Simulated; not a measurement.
# 2H-TaS2 monolayer in a perpendicular field

What dipole does a perpendicular field induce in the 2H-TaS2 monolayer? A positive field points along +c.

Program: an electronic-structure code. Level of theory: plane-wave DFT, PBE-D3(BJ), built-in PAW (set soft_1); PAW set soft_1. Results are calculated unless marked as measured.

**1. Starting point**

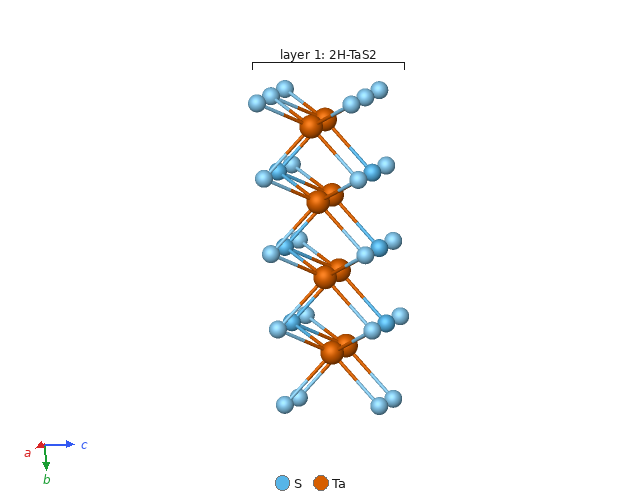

Start, viewed from the side, with the c axis across the page; sulfur blue, tantalum orange. 1×3×1 cells are drawn. Some periodic images of atoms are drawn too.

The cell holds 3 atoms: 2 S and 1 Ta. Cell: a = 3.340 Å, b = 3.340 Å, c = 37.988 Å, α = 90.0°, β = 90.0°, γ = 120.0°. Vacuum lies along c.

**2. Relaxing the slab**

The starting cell is a guess, so the in-plane lattice and the atoms are relaxed first, with the slab cut off from its images along the normal.

File input.yaml:

```yaml
crystal:
  lattice:
    - [3.34, 0.0, 0.0]
    - [-1.67, 2.8925248486, 0.0]
    - [0.0, 0.0, 37.9879602423]
  atoms:
    - { symbol: S, position: [0.3333333333, 0.6666666667, 0.4540912408] }
    - { symbol: Ta, position: [0.0, 0.0, 0.5], spin: 1.0 }
    - { symbol: S, position: [0.3333333333, 0.6666666667, 0.5459087592] }
  periodic: [true, true, false]
magnetization:
  spin_polarized: true
kpoints:
  mp_grid: { grid: [12, 12, 1] }
hamiltonian:
  xc: pbe
  dispersion: d3bj
  pseudopotentials: { kind: paw, paw: { folder: soft_1 } }
scf:
  occupations: { method: fermi_dirac, width: 0.05 }
  convergence: { dr2_threshold: 1.0e-09 }
relax:
  f_tol: 0.004
  max_steps: 90
  cell: {}
output:
  write_potential: true
  write_density: true
  volumetric_format: npy
```

Command:

```
dft run input.yaml --threads 2 --pin off --max-ram 3072MiB --backend cpu --events-out ev --progress --plain --runs-dir out
```

Numbers of over 12 decimals in the logs are rounded to 6 here.

Log:

```text
Warning: relax.cell: scf.convergence.dr2_threshold = 1e-9 eV is looser than the 1.64903054702e-10 eV advised for a relaxation that steers and ends on the stress (1e-10 eV for each atom of the cell: 3, times the square of relax.cell.stress_2d_tol = 0.05 N/m over 13.5 Å (the atoms' height at the walk's start and 5 Å past either face), 3.707e-2 GPa, over a crystal's default 0.05). What an SCF threshold leaves in a stress goes as its square root, and in the free energy as the threshold itself, and one threshold admits the most on a small cell: [figures from the program's tests cut] Set scf.convergence.dr2_threshold to 1.64903054702e-10 eV or tighter. [rest of the remark cut]
Engine: dft, x86_64-unknown-linux-gnu
Pseudopotentials: kind: paw
Pseudopotential: S, paw, valence charge 6, recommended cutoff 420 eV (normal), soft_1/S.paw
Pseudopotential: Ta, paw, valence charge 13, recommended cutoff 420 eV (normal), soft_1/Ta.paw
Functional definition: PBE
  parameter kappa = 0.804
  parameter beta = 0.066725
  exchange = pbe_x(kappa = kappa, mu = beta*pi^2/3)
  correlation = pbe_c(beta = beta)
Crystal: 3 atoms, lattice volume = 367.003 Å³
Basis set: ecut = 420 eV, 7291 PW (Γ), exchange–correlation on 48×48×512 points (8 copies of the dense FFT grid, shifted against one another)
Bands: 17, of which v1, the nominal top of the filled ones, is band 13 counted from 1 (12 counted from 0)
Symmetry: 12 space group operations
Space group: P-6m2 (ITA 187), of the structure as read, at distance tolerance 7.2e-5 Å
Magnetic group: BNS 187.209 (UNI 1439), of the structure as read, at distance tolerance 7.2e-5 Å
k-points: 19 of 144 (time reversal used)
Non-local potential: S, projectors of the file, l = 0: 2, l = 1: 2, l = 2: 1
Non-local potential: Ta, projectors of the file, l = 0: 3, l = 1: 2, l = 2: 2, l = 3: 1
PAW form: soft (Blöchl's): semilocal exchange-correlation on the pseudo side does not see the compensation charge
PAW one-centre angular grid: S, 110 points (default); XC on 64 Gauss nodes
PAW one-centre angular grid: Ta, 590 points (default); XC on 64 Gauss nodes
Initial density: superposition of atomic densities (neutral atoms: chi_scale 0, normalization atom)
Starting moments: Σ|m| = 1 μB on 1 of 3 sites
Initial wavefunctions: pseudopotential atomic-orbital guess
Functional: x = pbe(κ = 0.804, μ = 0.219515), c = pbe(β = 0.066725)
SCF iter   1: F=—  HF=-11741.351482 eV  |F-HF|=—  |Δ(HF+E_count)|=         —  Δρ=1.07e-2 (↑1.07e-2 ↓8.86e-3)  dr2=2.02e0  dr2_m=3.07e-2  M=0.684 μB ∫|m|=0.767 μB  β_m=0.30  ethr=3.10e-3  ⟨swp⟩=18.1  Hψ=7027  notcnv=0
Mixer restart at iter 1: flushing history
preconditioner: auto → LDOS  [metal: Δε(μ)=0.055 eV  Ē_g=8.418 eV  σ=0.050 eV  W_gap=0.26  n_scr=20 (ndim 8)  ℏωp=8.0 eV  f_vac=0.797  D(μ)=1.60/eV (n_scr^D=10)]
spin=Collinear: LDOS preconditioning applied to the charge; magnetization (m = ρ↑ − ρ↓) channel mixes plain (no charge-response kernel on spin).
SCF iter   2: F=—  HF=-11740.986951 eV  |F-HF|=—  |Δ(HF+E_count)|=   3.65e-1  Δρ=6.92e-3 (↑6.92e-3 ↓5.72e-3)  dr2=7.45e-1  dr2_m=1.57e-2  M=0.679 μB ∫|m|=0.750 μB  β_m=0.49  ethr=3.10e-3  ⟨swp⟩=3.4  Hψ=1447  notcnv=0
SCF iter   3: F=—  HF=-11740.849457 eV  |F-HF|=—  |Δ(HF+E_count)|=   1.37e-1  Δρ=2.08e-3 (↑2.08e-3 ↓1.92e-3)  dr2=3.66e-2  dr2_m=2.19e-3  M=0.643 μB ∫|m|=0.693 μB  β_m=0.63  ethr=2.98e-3  ⟨swp⟩=3.9  Hψ=1600  notcnv=0
SCF iter   4: F=—  HF=-11740.866345 eV  |F-HF|=—  |Δ(HF+E_count)|=         —  Δρ=9.82e-4 (↑9.82e-4 ↓8.32e-4)  dr2=7.67e-4  dr2_m=2.43e-3  M=0.539 μB ∫|m|=0.566 μB  β_m=0.63  ethr=1.46e-4  ⟨swp⟩=3.4  Hψ=1606  notcnv=0
SCF iter   5: F=—  HF=-11740.868031 eV  |F-HF|=—  |Δ(HF+E_count)|=   1.69e-3  Δρ=5.73e-4 (↑5.73e-4 ↓5.71e-4)  dr2=1.53e-4  dr2_m=1.05e-3  M=0.503 μB ∫|m|=0.524 μB  β_m=0.82  ethr=3.07e-6  ⟨swp⟩=3.8  Hψ=1602  notcnv=0
SCF iter   6: F=—  HF=-11740.869931 eV  |F-HF|=—  |Δ(HF+E_count)|=   1.90e-3  Δρ=3.26e-4 (↑3.14e-4 ↓3.26e-4)  dr2=2.16e-5  dr2_m=3.42e-4  M=0.419 μB ∫|m|=0.432 μB  β_m=0.59  ethr=6.13e-7  ⟨swp⟩=4.3  Hψ=1682  notcnv=0
SCF iter   7: F=—  HF=-11740.871344 eV  |F-HF|=—  |Δ(HF+E_count)|=   1.41e-3  Δρ=2.06e-4 (↑1.94e-4 ↓2.06e-4)  dr2=1.75e-5  dr2_m=1.28e-4  M=0.319 μB ∫|m|=0.327 μB  β_m=0.49  ethr=8.66e-8  ⟨swp⟩=5.7  Hψ=2298  notcnv=0
SCF iter   8: F=—  HF=-11740.872631 eV  |F-HF|=—  |Δ(HF+E_count)|=   1.29e-3  Δρ=1.18e-4 (↑1.05e-4 ↓1.18e-4)  dr2=7.43e-6  dr2_m=3.86e-5  M=0.180 μB ∫|m|=0.184 μB  β_m=0.88  ethr=7.00e-8  ⟨swp⟩=5.8  Hψ=2412  notcnv=0
SCF iter   9: F=—  HF=-11740.873231 eV  |F-HF|=—  |Δ(HF+E_count)|=   6.00e-4  Δρ=4.51e-5 (↑4.51e-5 ↓4.07e-5)  dr2=1.61e-5  dr2_m=4.28e-6  M=0.016 μB ∫|m|=0.016 μB  β_m=0.94  ethr=2.97e-8  ⟨swp⟩=5.8  Hψ=2386  notcnv=0
SCF iter  10: F=—  HF=-11740.873239 eV  |F-HF|=—  |Δ(HF+E_count)|=   8.09e-6  Δρ=1.24e-5 (↑9.89e-6 ↓1.24e-5)  dr2=8.79e-7  dr2_m=1.88e-7  M=-0.001 μB ∫|m|=0.001 μB  β_m=0.97  ethr=2.97e-8  ⟨swp⟩=3.3  Hψ=1490  notcnv=0
SCF iter  11: F=—  HF=-11740.873242 eV  |F-HF|=—  |Δ(HF+E_count)|=   2.46e-6  Δρ=4.73e-6 (↑3.11e-6 ↓4.73e-6)  dr2=2.50e-7  dr2_m=2.67e-8  M=-0.004 μB ∫|m|=0.004 μB  β_m=0.95  ethr=3.52e-9  ⟨swp⟩=3.3  Hψ=1538  notcnv=0
SCF iter  12: F=—  HF=-11740.873242 eV  |F-HF|=—  |Δ(HF+E_count)|=   5.17e-7  Δρ=1.13e-6 (↑1.08e-6 ↓1.13e-6)  dr2=2.61e-8  dr2_m=9.78e-10  M=0.001 μB ∫|m|=0.001 μB  β_m=0.97  ethr=9.99e-10  ⟨swp⟩=4.0  Hψ=1608  notcnv=0
SCF iter  13: F=—  HF=-11740.873242 eV  |F-HF|=—  |Δ(HF+E_count)|=   7.71e-8  Δρ=5.10e-7 (↑5.10e-7 ↓4.65e-7)  dr2=1.38e-9  dr2_m=4.75e-10  M=0.001 μB ∫|m|=0.001 μB  β_m=0.92  ethr=1.05e-10  ⟨swp⟩=3.6  Hψ=1437  notcnv=0
SCF iter  14: F=—  HF=-11740.873242 eV  |F-HF|=—  |Δ(HF+E_count)|=   1.93e-8  Δρ=2.24e-7 (↑2.07e-7 ↓2.24e-7)  dr2=7.65e-10  dr2_m=8.01e-11  M=0.000 μB ∫|m|=0.000 μB  β_m=0.87  ethr=5.52e-12  ⟨swp⟩=4.6  Hψ=1753  notcnv=0
SCF iter  15: F=-11740.873242 eV  HF=-11740.873242 eV  |F-HF|=1.36e-9  |Δ(HF+E_count)|=   2.54e-9  Δρ=6.70e-8 (↑6.70e-8 ↓6.58e-8)  dr2=1.79e-10  dr2_m=2.74e-12  M=0.000 μB ∫|m|=0.000 μB  ethr=3.06e-12  ⟨swp⟩=9.7  Hψ=5350  notcnv=0
WARN: the starting moments were not kept: the SCF closed with an absolute magnetisation of 3.9e-5 μB, where they sum to 1 μB in size (1 site). That is at most 0.1 of that sum. Measured as dr2_m measures the in/out step, that magnetisation stands 2.1e-10 eV from none, at or under the dr2_threshold of 1.0e-9 eV: it is no larger than a step whose dr2_m would equal this threshold. The system may hold no moment; this SCF  [...]
SCF 1 converged in 15 iterations: F = -11740.873242 eV  dr2 = 1.79e-10
[...]
SCF iter   8: F=—  HF=-11741.409323 eV  |F-HF|=—  |Δ(HF+E_count)|=   4.61e-8  Δρ=5.11e-7 (↑5.11e-7 ↓5.02e-7)  dr2=1.78e-9  dr2_m=3.02e-10  M=0.000 μB ∫|m|=0.000 μB  β_m=0.99  ethr=2.23e-11  ⟨swp⟩=4.0  Hψ=1537  notcnv=0
SCF iter   9: F=-11741.409323 eV  HF=-11741.409323 eV  |F-HF|=6.70e-9  |Δ(HF+E_count)|=   2.84e-8  Δρ=1.42e-7 (↑1.30e-7 ↓1.42e-7)  dr2=5.30e-10  dr2_m=1.54e-12  M=-0.000 μB ∫|m|=0.000 μB  ethr=4.00e-12  ⟨swp⟩=13.1  Hψ=5325  notcnv=0
the starting moments were not kept: the SCF closed with an absolute magnetisation of 7.8e-6 μB, where they sum to 1 μB in size (1 site). That is at most 0.1 of that sum. Measured as dr2_m measures the in/out step, that magnetisation stands 7.8e-12 eV from none, at or under the dr2_threshold of 1.0e-9 eV: it is no larger than a step whose dr2_m would equal this threshold.
SCF 3 converged in 9 iterations: F = -11741.409323 eV  dr2 = 5.30e-10
relax step   3: F+E_penalty+E_count = -11741.40932289 eV  Δ(F+E_penalty+E_count) = -7.333e-3 eV  max|allowed force component| = 5.313e-2 eV/Å  Δτ_max = 0.0242 Å  P = -0.154 N/m  Ω = 361.169 Å³  energy of the carried Pulay correction = +1.262e-4 eV  fix = [c, alpha, beta]  reactions: c -0.000 N/m  (9 SCF iters, accepted)
[...]
relax step   4: F+E_penalty+E_count = -11741.40950188 eV  Δ(F+E_penalty+E_count) = -1.790e-4 eV  max|allowed force component| = 7.971e-4 eV/Å  Δτ_max = 0.0026 Å  P = +0.011 N/m  Ω = 360.857 Å³  energy of the carried Pulay correction = +1.330e-4 eV  fix = [c, alpha, beta]  reactions: c +0.000 N/m  (9 SCF iters, accepted)
Initial wavefunctions: pseudopotential atomic-orbital guess (no wavefunctions were taken with the density)
iter 1 solved again at ethr=7.51e-7 eV; its pass at ethr=3.10e-3 eV (dr2=1.88e-4 eV) is discarded
SCF iter   1: F=—  HF=-11741.409343 eV  |F-HF|=—  |Δ(HF+E_count)|=         —  Δρ=4.32e-6 (↑4.32e-6 ↓4.31e-6)  dr2=4.26e-8  dr2_m=1.72e-11  M=0.000 μB ∫|m|=0.000 μB  β_m=0.65  ethr=7.51e-7  ⟨swp⟩=6.0  Hψ=10284  notcnv=0
eigensolver tolerance schedule: the retry pair's looser diagonalisation over-reported the residual by 4412.31 of it (diagonalisation noise at an unbounded share of the residual, at the tolerance the schedule requests for it); recorded, not acted on — ethr = c·dr2/N_el stays at c = 1.0e-1
preconditioner: auto → LDOS  [metal: Δε(μ)=0.061 eV  Ē_g=8.723 eV  σ=0.050 eV  W_gap=0.28  n_scr=18 (ndim 8)  ℏωp=8.1 eV  f_vac=0.811  D(μ)=2.26/eV (n_scr^D=12)]
spin=Collinear: LDOS preconditioning applied to the charge; magnetization (m = ρ↑ − ρ↓) channel mixes plain (no charge-response kernel on spin).
SCF iter   2: F=—  HF=-11741.409343 eV  |F-HF|=—  |Δ(HF+E_count)|=   3.64e-7  Δρ=1.76e-6 (↑1.76e-6 ↓1.76e-6)  dr2=2.30e-8  dr2_m=1.21e-11  M=0.000 μB ∫|m|=0.000 μB  β_m=0.50  ethr=1.70e-10  ⟨swp⟩=5.9  Hψ=2512  notcnv=0
SCF iter   3: F=—  HF=-11741.409343 eV  |F-HF|=—  |Δ(HF+E_count)|=   8.43e-9  Δρ=1.04e-6 (↑1.04e-6 ↓1.04e-6)  dr2=2.92e-9  dr2_m=9.63e-12  M=0.000 μB ∫|m|=0.000 μB  β_m=0.66  ethr=9.19e-11  ⟨swp⟩=3.0  Hψ=999  notcnv=0
SCF iter   4: F=-11741.409343 eV  HF=-11741.409343 eV  |F-HF|=3.69e-9  |Δ(HF+E_count)|=   5.47e-9  Δρ=1.55e-7 (↑1.43e-7 ↓1.55e-7)  dr2=4.71e-10  dr2_m=2.93e-12  M=0.000 μB ∫|m|=0.000 μB  ethr=4.00e-12  ⟨swp⟩=14.1  Hψ=6479  notcnv=0
the starting moments were not kept: the SCF closed with an absolute magnetisation of 2.1e-5 μB, where they sum to 1 μB in size (1 site). That is at most 0.1 of that sum. Measured as dr2_m measures the in/out step, that magnetisation stands 5.9e-11 eV from none, at or under the dr2_threshold of 1.0e-9 eV: it is no larger than a step whose dr2_m would equal this threshold.
SCF 5 converged in 4 iterations: F = -11741.409343 eV  dr2 = 4.71e-10
relax step   5: F+E_penalty+E_count = -11741.40934328 eV  Δ(F+E_penalty+E_count) = +1.586e-4 eV  max|allowed force component| = 8.908e-4 eV/Å  Δτ_max = 0.0000 Å  P = +0.014 N/m  Ω = 360.857 Å³  fix = [c, alpha, beta]  reactions: c +0.000 N/m  stress off target by 1.39e-2 N/m on what of the cell is left free  SCF on the basis re-selected at this cell (its energy is not comparable with the rows above)  (4 SCF iters)
basis re-selected at this cell: Δ(F+E_penalty+E_count) = +1.586e-4 eV, ΔP = +0.003 N/m vs the last step (what re-selecting the basis moved, of the pressure what is left beyond the Pulay correction that the steps carried, after the strain that the cell walked since its last selection, with what the two solves' SCF thresholds leave and, on support functions, any second-order correction that the steps lacked; it is no m [...]
WARN: The input density's exchange-correlation potential varies sharply where the density is thin. Do not read a vacuum level from v_tot or v_xc, or from such a field of the output density. On a cell that repeats whose density bears no net charge and no dipole along the vacuum's axis use v_es (v_loc + v_h of the components); under efield.dipole_correction with no amplitude use v_es + v_field, which holds any external [...]
SCF converged after 4 iterations
Magnetization: 0.0000 μB (12.5000 up, 12.5000 down)
Absolute magnetization: 0.0000 μB (∫|ρ↑−ρ↓|, with the PAW one-centre terms)
Spin contamination: 0.0000 ħ² per cell (⟨S²⟩ above its minimum at these occupations)
Per-site moments (μB) at R_I (Å): [(6.784682211266235e-7, 1.019796), (8.975175188727606e-6, 1.019796), (6.784682210737115e-7, 1.019796)]
Free energy (F): -11741.409343 eV
Harris-Foulkes:  -11741.409343 eV  (|F-HF|=3.69e-9)
Internal energy: -11741.390560 eV  (E = F + TS)
E sigma→0 (E₀):  -11741.399952 eV
Entropy (-TS):   -0.018784 eV (-6.261 meV/atom)
Fermi energy:    -5.906570 eV
--- Per-component energies (eV) ---
  E_band       = -577.861127
  E_kinetic    = 603.920956
  E_local      = -49238.586460  (includes V_loc(G=0)·N_el)
  E_nonlocal   = 58.308222
  E_hartree    = 24260.033500
  E_xc         = -499.009378
  E_vxc        = -398.971088  (∫ρ·V_xc dr)
  E_paw        = -9521.867795  (= ΣΔE_a)
  E_vpaw       = -122.601652  (= ΣTr[D̂ρ^β])
  E_aug_tail   = 0.000095  (compensation charges beyond the density's cutoff)
  E_ewald      = 22596.675331
  E_disp       = -0.865030  (pairwise vdW)
  E_smearing   = -0.018784  (= −TS)
  E_closure    = -0.000000  (closes the sum)
  Σ components = -11741.409343   (vs F -11741.409343, Δ=0.00e0)
--- Forces (eV/Å), atoms counted from 1 ---
  atom   1  S      0.00000000    -0.00000000    -0.00089079
  atom   2  Ta     0.00000000    -0.00000000     0.00000000
  atom   3  S      0.00000000    -0.00000000     0.00089079
  max |Σ_I F_I| component: 9.71e-17 eV/Å
--- 2D stress c σ (N/m, compression-positive) ---
        0.013865       0.000000       0.000000
        0.000000       0.013865       0.000000
        0.000000       0.000000       0.000000
  P = ½ c Tr σ = 0.0139 N/m
--- Band table (eV; the first three rows and the last of 38) ---
  k-point 0 ↑: bands = [... 9 lower, -7.5006, -7.1676, -7.1676, -4.9222, -2.5975, -2.5975, -2.5220, -2.5220]
  k-point 1 ↑: bands = [... 9 lower, -7.8790, -7.3290, -6.9981, -5.0149, -2.7052, -2.6508, -2.5861, -2.3846]
  k-point 2 ↑: bands = [... 9 lower, -7.9716, -7.7086, -7.0010, -5.3628, -2.9048, -2.7082, -2.5722, -1.8803]
  k-point 18 ↓: bands = [... 9 lower, -9.3730, -8.6472, -7.7079, -5.2048, -3.4527, -1.6639, -1.1143, 0.0655]
  the weakly bound empty levels are not read free of the cell's end (no_gap_told)
--- Relaxed structure (4 steps of the walk, 4 accepted, 1 SCFs on fresh bases) ---
  F+E_penalty+E_count = -11741.40934328 eV   max|allowed force component| = 8.908e-4 eV/Å   (the final SCF, on the basis selected at the relaxed cell)
  cell:  # Å, volume = 360.8571 Å³
    - [3.311916, 0, 0.0]
    - [-1.655958, 2.868204, 0.0]
    - [0.0, 0.0, 37.9879602423]
  atoms:
    - { symbol: S, position: [0.333333, 0.666667, 0.458749] }
    - { symbol: Ta, position: [0, -2.878355989888597e-17, 0.5] }
    - { symbol: S, position: [0.333333, 0.666667, 0.541251] }
```

Wall time 68 s (2 threads of Intel Xeon Platinum 8375C at 2.90GHz (Ice Lake), shared host); peak memory 0.79 GiB.

The steps of the relaxation:

| step | energy less that of the first step (eV) | largest force component (eV/Å) | volume (Å³) |
| --- | --- | --- | --- |
| 1 | 0.0000 | 2.6491 | 367.00 |
| 2 | -0.5287 | 0.2838 | 364.95 |
| 3 | -0.5361 | 0.0531 | 361.17 |
| 4 | -0.5363 | 0.0008 | 360.86 |
| 5* | -0.5361 | 0.0009 | 360.86 |

Relaxation steps marked * repeat the geometry before them on a plane-wave basis chosen anew for their cell, so energy and pressure can jump there.

Forces are held to the 12 operations that the run works with; a distortion that breaks them can't arise in this run.

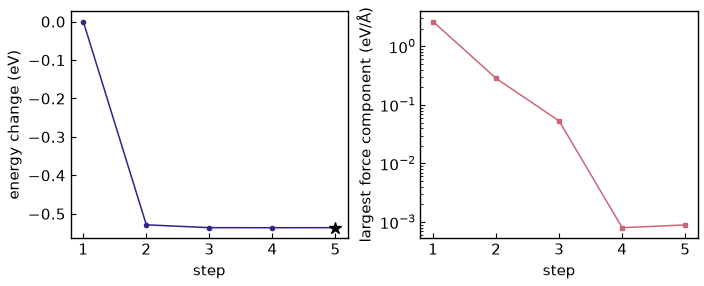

Energy and largest force along the relaxation. Stars mark steps on a basis chosen anew.

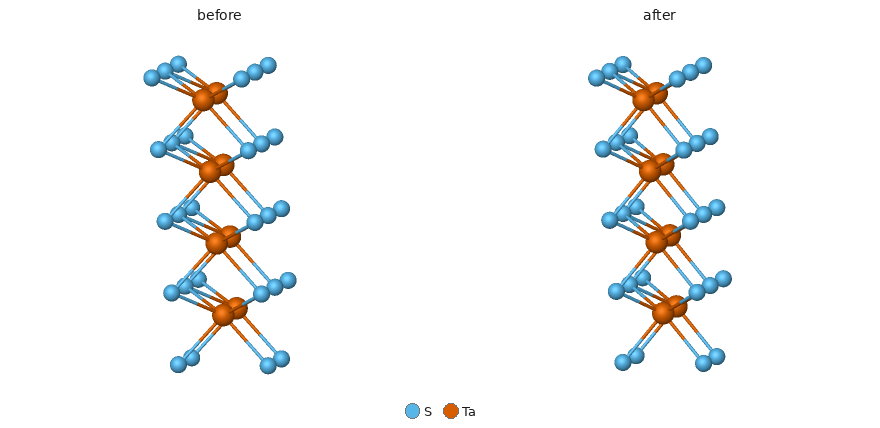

Before and after, at one scale.

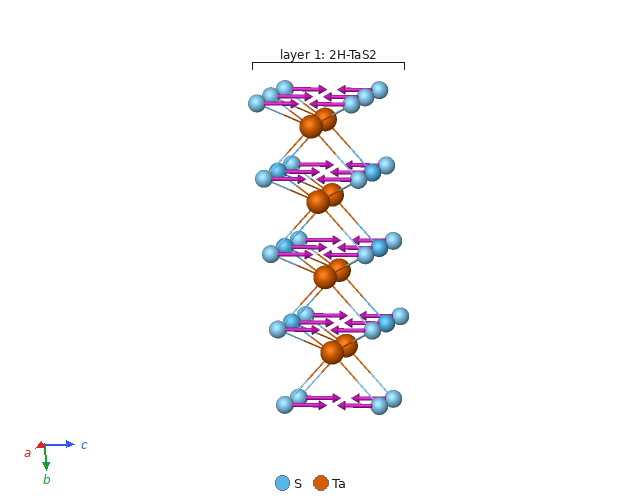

Displacements in the relaxation, exaggerated, measured against the changing cell; the longest in the cell stands for 0.18 Å. 1×3×1 cells are drawn. Some periodic images of atoms are drawn too.

| cell as run | before | after | change |
| --- | --- | --- | --- |
| a (Å) | 3.340 | 3.312 | -0.8 % |
| b (Å) | 3.340 | 3.312 | -0.8 % |

The atoms that moved most (Å, along periodic axes as changes of fractional coordinates times the final cell, across vacuum about the mean position):

| atom | dx | dy | dz | length |
| --- | --- | --- | --- | --- |
| S1 | 0.000 | 0.000 | 0.177 | 0.177 |
| S3 | 0.000 | 0.000 | -0.177 | 0.177 |

Final coordinates:

```xyz
3
Lattice="3.3119 0.0000 0.0000 -1.6560 2.8682 0.0000 0.0000 0.0000 37.9880" Properties=species:S:1:pos:R:3
S     0.0000    1.9121   17.4269
Ta    0.0000    0.0000   18.9940
S     0.0000    1.9121   20.5610
```

Numbers from this step:

| Item | Value |
| --- | --- |
| energy at zero smearing | -11741.4000 eV |

The lattice constant a goes from 3.340 to 3.312 Å.

(Continued in part 2 of 2.)

[Logs are printed without paths, hosts, clocks, repeated set-up lines and the standing remarks that a program may print on its own settings, such as how far it seeks lower states.]

[Hosts, paths, dates, database ids (printed as entryN), source tags and the programs' standing remarks are cut or masked in the printed files.]

[Maps of the electrostatic potential energy from the program leave out the sawtooth potential of an applied field or a dipole correction, so their vacuum need not be flat; planar profiles and work functions include it.]
